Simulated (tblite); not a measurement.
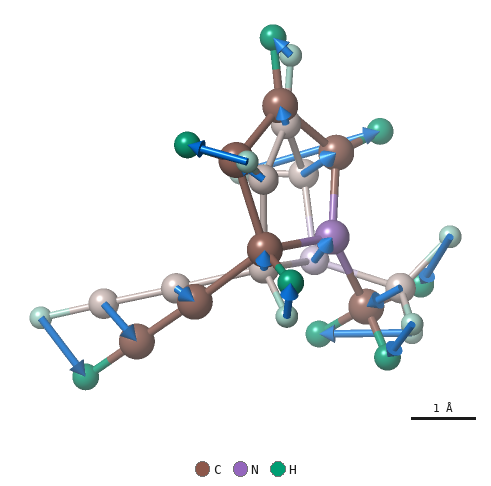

A relaxation of C7H8N (multiplicity 2). The starting structure is drawn faded, the final one solid; blue arrows show the displacements, at their true length. The two geometries are superimposed by the best rigid fit.

Style: ball-and-stick. Shown at a tilt.

Theory: GFN2-xTB geometry optimisation, gas phase in tblite 0.8.0. 

Q: What happened in the run?

A: After 132 geometry steps the energy has fallen by 200.5 kJ/mol. The atom that moves furthest after the best rigid fit is an H atom (2.32 Å). Largest moves by element: H 2.32 Å, C 0.86 Å, N 0.65 Å. Some distances before and after: C–C 1.506 → 1.385 Å, C–N 1.444 → 1.370 Å, C–H 1.131 → 1.072 Å, C–H 1.120 → 1.089 Å. Bond angles that change, for instance: C–C–H 103.4° → 129.5°, N–C–H 106.0° → 120.6°, C–N–C 114.9° → 125.7°. Cost: 1.4 s on 1 thread of Arm Neoverse N1, with other jobs on the host.
